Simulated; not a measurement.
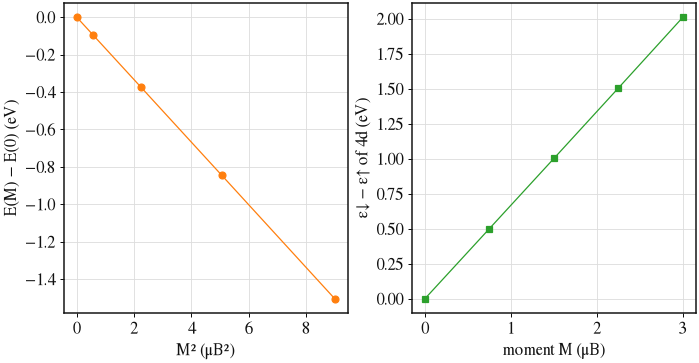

For Ru in [Kr] 4d7 5s1, the spin moment of the 4d shell is fixed at a series of values. All numbers are computed, not measured: non-relativistic Kohn-Sham, TPSS, spin-polarised, spherical densities, point nucleus (the in-house radial solver). The plot shows the energy and the exchange splitting.

Q: Describe both curves.

A: The energy falls with the moment, to −1.50 eV at M = 3 μB, the largest moment run, in line with Hund's first rule (at fractional spins the functional's fractional-spin error adds to the fall). A fit E = −I M²/4 gives an exchange integral I of about 0.67 eV, and the exchange splitting grows nearly in proportion to M, to 2.01 eV (0.67 eV per μB).

Run times: 5 timed runs behind this needed 0.2 to 0.21 s of wall time each (median 0.21 s), on one thread (processor not recorded).
